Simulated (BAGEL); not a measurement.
# CH6B2O (SMILES BOBC): HF/STO-3G (density fitting with qzvpp-jkfit)

Aim: the energy change on altering one bond length of CH6B2O at HF/STO-3G (density fitting with qzvpp-jkfit), from 2 runs. 

The calculation is run with BAGEL 1.2.2.

## Step 1: The system as given

CH6B2O has 10 atoms, charge 0, and is taken as a singlet. As SMILES, `BOBC`. Geometry: a GFN2-xTB relaxation, a rough one for these elements and not checked as a minimum.

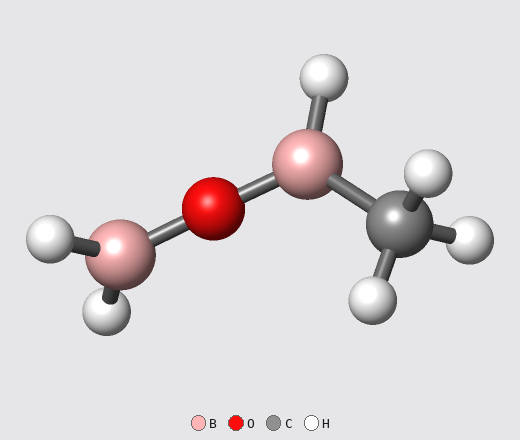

Viewed from a chosen angle; boron pink, oxygen red, carbon grey, hydrogen white.

## Step 2: A single-point energy at HF/STO-3G (density fitting with qzvpp-jkfit)

input.json reads:

```json
{ "bagel": [

{
  "title": "molecule",
  "basis": "sto-3g",
  "df_basis": "qzvpp-jkfit",
  "angstrom": true,
  "geometry": [
    { "atom": "B", "xyz": [      -0.622020,       1.579280,      -1.217860 ] },
    { "atom": "O", "xyz": [       0.083870,       0.724090,      -0.548100 ] },
    { "atom": "B", "xyz": [       0.771530,      -0.146190,       0.129650 ] },
    { "atom": "C", "xyz": [       0.047090,      -1.282350,       0.983600 ] },
    { "atom": "H", "xyz": [      -0.926830,       1.336720,      -2.332620 ] },
    { "atom": "H", "xyz": [      -0.948470,       2.592650,      -0.707130 ] },
    { "atom": "H", "xyz": [       1.952100,      -0.084060,       0.098920 ] },
    { "atom": "H", "xyz": [       0.309780,      -2.268620,       0.606340 ] },
    { "atom": "H", "xyz": [       0.369300,      -1.255080,       2.022090 ] },
    { "atom": "H", "xyz": [      -1.036350,      -1.196450,       0.965110 ] }
  ]
},

{
  "title": "hf"
},

{
  "title": "print",
  "file": "orbitals.molden",
  "orbitals": true
}

]}
```

Started as:

```sh
BAGEL_NUM_THREADS=1 BAGEL input.json > input.out
```

Log:

```text
* using 1 threads per process

  ===============================================================
  ===============================================================

  *** Geometry ***

  { "atom" : "B", "xyz" : [     -1.175447,      2.984407,     -2.301422 ] },
  { "atom" : "O", "xyz" : [      0.158491,      1.368332,     -1.035759 ] },
  { "atom" : "B", "xyz" : [      1.457980,     -0.276259,      0.245003 ] },
  { "atom" : "C", "xyz" : [      0.088987,     -2.423290,      1.858735 ] },
  { "atom" : "H", "xyz" : [     -1.751455,      2.526035,     -4.408013 ] },
  { "atom" : "H", "xyz" : [     -1.792349,      4.899398,     -1.336282 ] },
  { "atom" : "H", "xyz" : [      3.688934,     -0.158850,      0.186932 ] },
  { "atom" : "H", "xyz" : [      0.585399,     -4.287070,      1.145817 ] },
  { "atom" : "H", "xyz" : [      0.697876,     -2.371757,      3.821196 ] },
  { "atom" : "H", "xyz" : [     -1.958418,     -2.260963,      1.823794 ] },

  Number of auxiliary basis functions:      410

  Since a DF basis is specified, we compute 2- and 3-index integrals:
    o Being stored without compression. Storage requirement is 0.002 GB

  Number of basis functions:       26
  Number of electrons      :       30

    * METHOD: MOLECULE                             0.10

  *** RHF ***

  === Nuclear Repulsion ===
   100.9627290783

      * DIIS with orbital gradients will be used.

  === RHF iteration (sto-3g) ===
      0       -163.54012844          0.01376259           0.01
      1       -163.58578461          0.00422261           0.01
      2       -163.58956123          0.00139334           0.01
      3       -163.58999981          0.00010176           0.01
      4       -163.59000357          0.00002976           0.01
      5       -163.59000392          0.00000746           0.01
      6       -163.59000394          0.00000128           0.01
      7       -163.59000394          0.00000021           0.01
      8       -163.59000394          0.00000006           0.01
      9       -163.59000394          0.00000002           0.01
     10       -163.59000394          0.00000001           0.01
    * SCF iteration converged.

    * Permanent dipole moment:
           (   -0.007577,     0.102500,    -0.075553) a.u.

    * METHOD: HF                                   0.11

    * METHOD: PRINT                                0.00

  ===============================================================
```

Wall time 0.32 s (1 thread of Arm Neoverse V2, shared host).

## Step 3: The distorted shape

input.json reads:

```json
{ "bagel" : [

{
  "title" : "molecule",
  "basis" : "sto-3g",
  "df_basis" : "qzvpp-jkfit",
  "angstrom" : true,
  "geometry" : [
    { "atom" : "B", "xyz" : [      -1.186720,       2.263417,      -1.753656 ] },
    { "atom" : "O", "xyz" : [       0.083870,       0.724090,      -0.548100 ] },
    { "atom" : "B", "xyz" : [       0.771530,      -0.146190,       0.129650 ] },
    { "atom" : "C", "xyz" : [       0.047090,      -1.282350,       0.983600 ] },
    { "atom" : "H", "xyz" : [      -1.491530,       2.020857,      -2.868416 ] },
    { "atom" : "H", "xyz" : [      -1.513170,       3.276787,      -1.242926 ] },
    { "atom" : "H", "xyz" : [       1.952100,      -0.084060,       0.098920 ] },
    { "atom" : "H", "xyz" : [       0.309780,      -2.268620,       0.606340 ] },
    { "atom" : "H", "xyz" : [       0.369300,      -1.255080,       2.022090 ] },
    { "atom" : "H", "xyz" : [      -1.036350,      -1.196450,       0.965110 ] }
  ]
},

{ "title" : "hf" },

{ "title" : "print", "file" : "orbitals.molden", "orbitals" : true }

]}
```

Started as:

```sh
BAGEL_NUM_THREADS=1 BAGEL input.json > input.out
```

Log:

```text
* using 1 threads per process

  ===============================================================
  ===============================================================

  *** Geometry ***

  { "atom" : "B", "xyz" : [     -2.242576,      4.277238,     -3.313930 ] },
  { "atom" : "O", "xyz" : [      0.158491,      1.368332,     -1.035759 ] },
  { "atom" : "B", "xyz" : [      1.457980,     -0.276259,      0.245003 ] },
  { "atom" : "C", "xyz" : [      0.088987,     -2.423290,      1.858735 ] },
  { "atom" : "H", "xyz" : [     -2.818583,      3.818866,     -5.420521 ] },
  { "atom" : "H", "xyz" : [     -2.859477,      6.192230,     -2.348790 ] },
  { "atom" : "H", "xyz" : [      3.688934,     -0.158850,      0.186932 ] },
  { "atom" : "H", "xyz" : [      0.585399,     -4.287070,      1.145817 ] },
  { "atom" : "H", "xyz" : [      0.697876,     -2.371757,      3.821196 ] },
  { "atom" : "H", "xyz" : [     -1.958418,     -2.260963,      1.823794 ] },

  Number of auxiliary basis functions:      410

  Since a DF basis is specified, we compute 2- and 3-index integrals:
    o Being stored without compression. Storage requirement is 0.002 GB

  Number of basis functions:       26
  Number of electrons      :       30

    * METHOD: MOLECULE                             0.10

  *** RHF ***

  === Nuclear Repulsion ===
    88.7854398401

      * DIIS with orbital gradients will be used.

  === RHF iteration (sto-3g) ===
      0       -163.08566002          0.02609717           0.01
      1       -162.76110975          0.06581113           0.01
      2       -163.26424991          0.00473108           0.01
      3       -163.27193297          0.00223532           0.01
      4       -163.27456243          0.00114655           0.01
      5       -163.27581970          0.00055785           0.01
      6       -163.27613492          0.00015018           0.01
      7       -163.27614520          0.00004041           0.01
      8       -163.27614603          0.00002239           0.01
      9       -163.27614657          0.00001578           0.01
     10       -163.27614705          0.00001083           0.01
     11       -163.27614740          0.00000525           0.01
     12       -163.27614748          0.00000139           0.01
     13       -163.27614748          0.00000058           0.01
     14       -163.27614748          0.00000020           0.01
     15       -163.27614748          0.00000008           0.01
     16       -163.27614748          0.00000004           0.01
     17       -163.27614748          0.00000002           0.01
     18       -163.27614748          0.00000002           0.01
     19       -163.27614748          0.00000001           0.01
     20       -163.27614748          0.00000001           0.01
    * SCF iteration converged.

    * Permanent dipole moment:
           (    1.357069,    -1.708236,     1.337073) a.u.

    * METHOD: HF                                   0.17

    * METHOD: PRINT                                0.00

  ===============================================================
```

It took 0.4 s on 1 thread of Arm Neoverse V2, shared host.

## Step 4: Summary of results

At HF/STO-3G (density fitting with qzvpp-jkfit):

| quantity | value |
| --- | --- |
| first shape: total energy | -163.59000 Eh |
| first shape: dipole moment | 0.32 D |
| first shape: HOMO energy | -10.19 eV |
| first shape: LUMO energy | 8.06 eV |
| first shape: HOMO–LUMO gap | 18.24 eV |
| distorted shape: total energy | -163.27615 Eh |
| distorted shape: dipole moment | 6.50 D |
| distorted shape: HOMO energy | -6.35 eV |
| distorted shape: LUMO energy | 2.88 eV |
| distorted shape: HOMO–LUMO gap | 9.23 eV |
| energy change with the B1–O2 bond stretched from 1.295 to 2.332 Å | 8.540 eV |

In words: One bond (distorted shape) is far stretched, which a spin-restricted single reference describes badly; a broken-symmetry solution may lie lower. With the B1–O2 bond stretched from 1.295 to 2.332 Å the energy rises by 8.54 eV (824 kJ/mol). The first shape isn't relaxed at this level, so the change isn't measured from a minimum. A restricted reference can't describe the breaking bond well at this length.
